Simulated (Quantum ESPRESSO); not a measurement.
**Na3Be (Pm-3m): zone-centre phonons**

Aim: the zone-centre modes of Na3Be (Pm-3m).

Program: Quantum ESPRESSO 7.5. Level of theory: DFT LDA, scalar-relativistic, plane waves, PseudoDojo norm-conserving pseudopotentials. Results are calculated unless marked as measured.

The structure was built from a prototype and need not be the compound's stable phase.

## 1. The starting structure

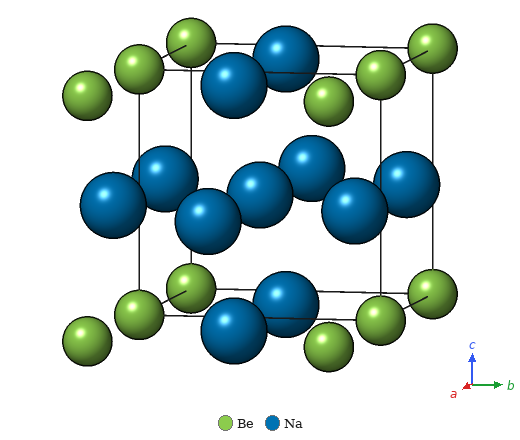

The starting structure, seen slightly off an axis (beryllium green, sodium blue). 2×1×1 cells are drawn. Some periodic images of atoms are drawn too.

## 2. A first look

A cheap run with smearing and empty bands tells whether the crystal has a gap, which decides between fixed occupations and smearing later on.

probe.in reads:

```
 &control
    calculation='scf',
    prefix='x',
    outdir='./tmp',
    pseudo_dir='./pseudo',
    tprnfor=.true.,
    tstress=.true.,
    verbosity='high',
 /
 &system
    ibrav=0,
    nat=4,
    ntyp=2,
    ecutwfc=88.0,
    occupations='smearing',
    smearing='gaussian',
    degauss=0.01,
 /
 &electrons
    conv_thr=1.0d-07,
    mixing_beta=0.7,
    electron_maxstep=100,
 /
ATOMIC_SPECIES
 Be      9.0122  Be.upf
 Na     22.9898  Na.upf
CELL_PARAMETERS angstrom
     4.852207870    0.000000000    0.000000000
     0.000000000    4.852207870    0.000000000
     0.000000000    0.000000000    4.852207870
ATOMIC_POSITIONS crystal
 Be     0.000000000   0.000000000   0.000000000
 Na     0.000000000   0.500000000   0.500000000
 Na     0.500000000   0.000000000   0.500000000
 Na     0.500000000   0.500000000   0.000000000
K_POINTS automatic
 4 4 4 0 0 0
```

Started as:

```sh
$ OMP_NUM_THREADS=1 mpirun -n 4 pw.x -nk 4 -in probe.in > probe.out
```

What it wrote:

```text
[banners, grids, parts of the stress and lines that vanish by symmetry left out]
Program PWSCF v.7.5
     Message from routine setup:
     using ibrav=0 with symmetry is DISCOURAGED, use correct ibrav instead
[...]
kinetic-energy cutoff     =      88.0000  Ry
     charge density cutoff     =     352.0000  Ry
     scf convergence threshold =      1.0E-07
[...]
Exchange-correlation= SLA  PW   NOGX NOGC
                           (   1   4   0   0   0   0   0)
[...]
48 Sym. Ops., with inversion, found
[...]
(     0          1          0      )
                  (     0          0          1      )
[...]
(  0.0000000  1.0000000  0.0000000 )
                  (  0.0000000  0.0000000  1.0000000 )
[...]
(     0         -1          0      )
                  (     0          0          1      )
[...]
(     1          0          0      )
[...]
( -1.0000000  0.0000000  0.0000000 )
                  (  0.0000000  1.0000000  0.0000000 )
[...]
number of k points=    10  Gaussian smearing, width (Ry)=  0.0100
[...]
End of self-consistent calculation
[...]
the Fermi energy is     1.9361 ev
!    total energy              =    -301.17481660 Ry
[...]
convergence has been achieved in   7 iterations
[...]
atom    1 type  1   force =     0.00000000    0.00000000    0.00000000
     atom    2 type  2   force =     0.00000000    0.00000000    0.00000000
     atom    3 type  2   force =     0.00000000    0.00000000    0.00000000
     atom    4 type  2   force =     0.00000000    0.00000000    0.00000000
[...]
Total force =     0.000000     Total SCF correction =     0.000000
[...]
total   stress  (Ry/bohr**3)                   (kbar)     P=      -19.98
[...]
XML data file, charge density, pseudopotentials, collected wavefunctions

   JOB DONE.
```

Wall time 7.3 s (4 MPI ranks of Intel Xeon 6975P-C (Granite Rapids), shared host).

Read from the output:

```
volume per atom   : 28.56 Å³
pressure          : -1.998 GPa
gap on the k-mesh : 0 eV
```

No gap opens on this mesh, so smearing is kept; the start stands at -2.0 GPa.

## 3. Relaxing the cell and atoms

The relaxation runs at a cutoff a fifth above that of the response, since stress converges more slowly with the basis than frequencies do. Forces and stress are brought to rest with tight thresholds.

relax.in reads:

```
 &control
    calculation='vc-relax',
    prefix='x',
    outdir='./tmp',
    pseudo_dir='./pseudo',
    tprnfor=.true.,
    tstress=.true.,
    forc_conv_thr=2.0d-05,
    etot_conv_thr=1.0d-07,
    nstep=40,
 /
 &system
    ibrav=0,
    nat=4,
    ntyp=2,
    ecutwfc=106,
    occupations='smearing',
    smearing='mv',
    degauss=0.02,
 /
 &electrons
    conv_thr=1.0d-11,
    mixing_beta=0.7,
    electron_maxstep=100,
 /
 &ions
 /
 &cell
    press_conv_thr=0.2,
 /
ATOMIC_SPECIES
 Be      9.0122  Be.upf
 Na     22.9898  Na.upf
CELL_PARAMETERS angstrom
     4.852207870    0.000000000    0.000000000
     0.000000000    4.852207870    0.000000000
     0.000000000    0.000000000    4.852207870
ATOMIC_POSITIONS crystal
 Be     0.000000000   0.000000000   0.000000000
 Na     0.000000000   0.500000000   0.500000000
 Na     0.500000000   0.000000000   0.500000000
 Na     0.500000000   0.500000000   0.000000000
K_POINTS automatic
 8 8 8 0 0 0
```

Started as:

```sh
$ OMP_NUM_THREADS=1 mpirun -n 4 pw.x -nk 4 -in relax.in > relax.out
```

What it wrote:

```text
[banners, grids, parts of the stress and lines that vanish by symmetry left out]
[banner, memory and clock lines left out]
Program PWSCF v.7.5

[...]
kinetic-energy cutoff     =     106.0000  Ry
     charge density cutoff     =     424.0000  Ry
     scf convergence threshold =      1.0E-11
[...]
energy convergence thresh.=      1.0E-07
     force convergence thresh. =      2.0E-05
     press convergence thresh. =      2.0E-01
     Exchange-correlation= SLA  PW   NOGX NOGC
                           (   1   4   0   0   0   0   0)
[...]
48 Sym. Ops., with inversion, found
[...]
number of k points=    35  Marzari-Vanderbilt smearing, width (Ry)=  0.0200
[...]
End of self-consistent calculation
[...]
the Fermi energy is     1.9770 ev
!    total energy              =    -301.17908856 Ry
[...]
convergence has been achieved in  17 iterations
[...]
atom    1 type  1   force =     0.00000000    0.00000000    0.00000000
     atom    2 type  2   force =     0.00000000    0.00000000    0.00000000
     atom    3 type  2   force =     0.00000000    0.00000000    0.00000000
     atom    4 type  2   force =     0.00000000    0.00000000    0.00000000
     Total force =     0.000000     Total SCF correction =     0.000000
[...]
total   stress  (Ry/bohr**3)                   (kbar)     P=      -20.91
[...]
number of bfgs steps    =   0
[...]
CELL_PARAMETERS (angstrom)
[...]
ATOMIC_POSITIONS (crystal)
Be               0.0000000000        0.0000000000        0.0000000000
Na               0.0000000000        0.5000000000        0.5000000000
Na               0.5000000000        0.0000000000        0.5000000000
Na               0.5000000000        0.5000000000        0.0000000000
[...]
New effective cutoffs (rho, wfc):  426.56  106.74
[...]
End of self-consistent calculation
[...]
the Fermi energy is     2.0275 ev
!    total energy              =    -301.18023087 Ry
[...]
convergence has been achieved in   7 iterations
[...]
atom    1 type  1   force =     0.00000000    0.00000000    0.00000000
     atom    2 type  2   force =     0.00000000    0.00000000    0.00000000
     atom    3 type  2   force =     0.00000000    0.00000000    0.00000000
     atom    4 type  2   force =     0.00000000    0.00000000    0.00000000
     Total force =     0.000000     Total SCF correction =     0.000000
[...]
total   stress  (Ry/bohr**3)                   (kbar)     P=      -20.11
[...]
number of bfgs steps    =   1
[...]
WARNING: bfgs curvature condition failed, Theta= 0.838
[...]
CELL_PARAMETERS (angstrom)
[...]
ATOMIC_POSITIONS (crystal)
[...]
New effective cutoffs (rho, wfc):  431.16  107.90
[...]
End of self-consistent calculation
[...]
the Fermi energy is     2.1046 ev
!    total energy              =    -301.18184278 Ry
[...]
convergence has been achieved in   9 iterations
[...]
atom    1 type  1   force =     0.00000000    0.00000000    0.00000000
     atom    2 type  2   force =     0.00000000    0.00000000    0.00000000
     atom    3 type  2   force =     0.00000000    0.00000000    0.00000000
     atom    4 type  2   force =     0.00000000    0.00000000    0.00000000
     Total force =     0.000000     Total SCF correction =     0.000000
[...]
total   stress  (Ry/bohr**3)                   (kbar)     P=      -12.87
[...]
number of bfgs steps    =   4
[...]
New effective cutoffs (rho, wfc):  466.21  116.67
[...]
the Fermi energy is     2.7080 ev
!    total energy              =    -301.18917757 Ry
[...]
convergence has been achieved in   9 iterations
[...]
Total force =     0.000000     Total SCF correction =     0.000000
[...]
total   stress  (Ry/bohr**3)                   (kbar)     P=       -5.78
[...]
number of bfgs steps    =   5
[...]
New effective cutoffs (rho, wfc):  479.92  120.10
[...]
the Fermi energy is     2.9515 ev
!    total energy              =    -301.18966396 Ry
[...]
convergence has been achieved in   8 iterations
[...]
Total force =     0.000000     Total SCF correction =     0.000000
[...]
total   stress  (Ry/bohr**3)                   (kbar)     P=        0.99
[...]
number of bfgs steps    =   6
[...]
New effective cutoffs (rho, wfc):  477.93  119.60
[...]
the Fermi energy is     2.9158 ev
!    total energy              =    -301.18967659 Ry
[...]
convergence has been achieved in   8 iterations
[...]
Total force =     0.000000     Total SCF correction =     0.000000
[...]
total   stress  (Ry/bohr**3)                   (kbar)     P=       -0.06
[...]
number of bfgs steps    =   7
[...]
CELL_PARAMETERS (angstrom)
[...]
ATOMIC_POSITIONS (crystal)
[...]
New effective cutoffs (rho, wfc):  478.04  119.62
[...]
End of self-consistent calculation
[...]
the Fermi energy is     2.9178 ev
!    total energy              =    -301.18967663 Ry
[...]
convergence has been achieved in   5 iterations
[...]
atom    1 type  1   force =     0.00000000    0.00000000    0.00000000
     atom    2 type  2   force =     0.00000000    0.00000000    0.00000000
     atom    3 type  2   force =     0.00000000    0.00000000    0.00000000
     atom    4 type  2   force =     0.00000000    0.00000000    0.00000000
     Total force =     0.000000     Total SCF correction =     0.000000
[...]
total   stress  (Ry/bohr**3)                   (kbar)     P=       -0.00
[...]
bfgs converged in   9 scf cycles and   8 bfgs steps
[...]
End of BFGS Geometry Optimization
     Final enthalpy           =    -301.1896766296 Ry
     File ./tmp/x.bfgs deleted, as requested
[...]
CELL_PARAMETERS (angstrom)
[...]
ATOMIC_POSITIONS (crystal)
[...]
Na               0.5000000000        0.0000000000        0.5000000000
Na               0.5000000000        0.5000000000        0.0000000000
[...]
Final scf calculation at the relaxed structure.
[...]
kinetic-energy cutoff     =     106.0000  Ry
     charge density cutoff     =     424.0000  Ry
     scf convergence threshold =      1.0E-13
[...]
press convergence thresh. =      2.0E-01
     Exchange-correlation= SLA  PW   NOGX NOGC
                           (   1   4   0   0   0   0   0)
[...]
48 Sym. Ops., with inversion, found
[...]
number of k points=    35  Marzari-Vanderbilt smearing, width (Ry)=  0.0200
[...]
End of self-consistent calculation
[...]
the Fermi energy is     2.9178 ev
!    total energy              =    -301.18964682 Ry
[...]
convergence has been achieved in  12 iterations
[...]
atom    1 type  1   force =     0.00000000    0.00000000    0.00000000
     atom    2 type  2   force =     0.00000000    0.00000000    0.00000000
     atom    3 type  2   force =     0.00000000    0.00000000    0.00000000
     atom    4 type  2   force =     0.00000000    0.00000000    0.00000000
     Total force =     0.000000     Total SCF correction =     0.000000
[...]
total   stress  (Ry/bohr**3)                   (kbar)     P=        0.04
[...]
XML data file, charge density, pseudopotentials, collected wavefunctions
```

Elapsed: 5.4 min, on 4 MPI ranks; 22 min of CPU time.

Step by step:

```csv
step,energy less that of the first step (eV),largest force (eV/Å),pressure (GPa),volume (Å³)
1,0.0000,0.0000,-2.09,114.24
2,-0.0155,0.0000,-2.01,113.03
3,-0.0375,0.0000,-1.88,111.22
4,-0.0671,0.0000,-1.67,108.55
5,-0.1034,0.0000,-1.29,104.63
6,-0.1373,0.0000,-0.58,98.92
7,-0.1439,0.0000,0.10,94.71
8,-0.1441,0.0000,-0.01,95.30
9,-0.1441,0.0000,0.00,95.27
10,-0.1437,0.0000,0.00,95.27
```

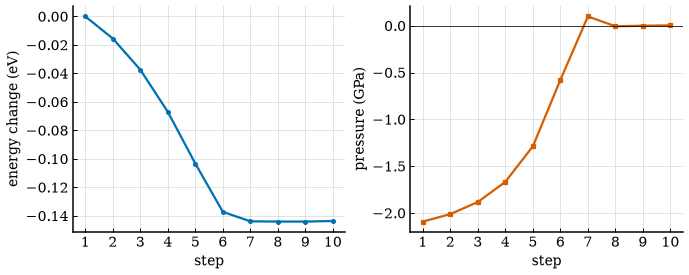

Energy and pressure along the relaxation.

```csv
"conventional cell, symmetrised",before,after,change
a (Å),4.852,4.567,-5.9 %
b (Å),4.852,4.567,-5.9 %
c (Å),4.852,4.567,-5.9 %
volume (Å³/atom),28.56,23.82,-16.6 %
```

The relaxed structure:

```xyz
4
Lattice="4.5672 0.0000 0.0000 0.0000 4.5672 0.0000 0.0000 0.0000 4.5672" Properties=species:S:1:pos:R:3 pbc="T T T"
Be    0.0000    0.0000    0.0000
Na    0.0000    2.2836    2.2836
Na    2.2836    0.0000    2.2836
Na    2.2836    2.2836    0.0000
```

The last row of the table of steps is pw.x's closing run on a basis chosen anew for the final cell, so its energy can jump.

This step gave:

| Property | Result |
| --- | --- |
| volume per atom | 23.82 Å³ |
| pressure | 0.004 GPa |

The volume changes by -16.6 % from the cell with which this run began.

## 4. Ground state

The response is built on this ground state, so it is converged far tighter than an energy would need. Smearing stays on, as the first look found no gap above 0.3 eV.

scf.in reads:

```
 &control
    calculation='scf',
    prefix='x',
    outdir='./tmp',
    pseudo_dir='./pseudo',
    tprnfor=.true.,
    tstress=.true.,
 /
 &system
    ibrav=0,
    nat=4,
    ntyp=2,
    ecutwfc=88.0,
    occupations='smearing',
    smearing='mv',
    degauss=0.02,
 /
 &electrons
    conv_thr=1.0d-12,
    mixing_beta=0.7,
    electron_maxstep=100,
 /
ATOMIC_SPECIES
 Be      9.0122  Be.upf
 Na     22.9898  Na.upf
CELL_PARAMETERS angstrom
     4.567243113    0.000000000    0.000000000
     0.000000000    4.567243113    0.000000000
     0.000000000    0.000000000    4.567243113
ATOMIC_POSITIONS crystal
 Be     0.000000000   0.000000000   0.000000000
 Na     0.000000000   0.500000000   0.500000000
 Na     0.500000000   0.000000000   0.500000000
 Na     0.500000000   0.500000000   0.000000000
K_POINTS automatic
 8 8 8 0 0 0
```

Started as:

```sh
$ OMP_NUM_THREADS=1 mpirun -n 4 pw.x -nk 4 -in scf.in > scf.out
```

What it wrote:

```text
[banners, grids, parts of the stress and lines that vanish by symmetry left out]
[banner, memory and clock lines left out]
Program PWSCF v.7.5

[...]
kinetic-energy cutoff     =      88.0000  Ry
     charge density cutoff     =     352.0000  Ry
     scf convergence threshold =      1.0E-12
[...]
Exchange-correlation= SLA  PW   NOGX NOGC
                           (   1   4   0   0   0   0   0)
[...]
48 Sym. Ops., with inversion, found
[...]
number of k points=    35  Marzari-Vanderbilt smearing, width (Ry)=  0.0200
[...]
End of self-consistent calculation
[...]
the Fermi energy is     2.9178 ev
!    total energy              =    -301.18956150 Ry
[...]
convergence has been achieved in  10 iterations
[...]
atom    1 type  1   force =     0.00000000    0.00000000    0.00000000
     atom    2 type  2   force =     0.00000000    0.00000000    0.00000000
     atom    3 type  2   force =     0.00000000    0.00000000    0.00000000
     atom    4 type  2   force =     0.00000000    0.00000000    0.00000000
     Total force =     0.000000     Total SCF correction =     0.000000
[...]
total   stress  (Ry/bohr**3)                   (kbar)     P=       -0.00
[...]
XML data file, charge density, pseudopotentials, collected wavefunctions
```

The job ended after 17 s (4 MPI ranks).

Read from the output:

```yaml
pressure: 0 GPa
```

The cell stands at 0 GPa, close enough for phonons.

[end of part 1 of 2]

[Host names and launcher messages were left out of these logs when they were recorded.]

[Logs are printed without paths, hosts, clocks, repeated set-up lines and the standing remarks that a program may print on its own settings, such as how far it seeks lower states.]

[Hosts, paths, dates, database ids (printed as entryN), source tags and the programs' standing remarks are cut or masked in the printed files.]
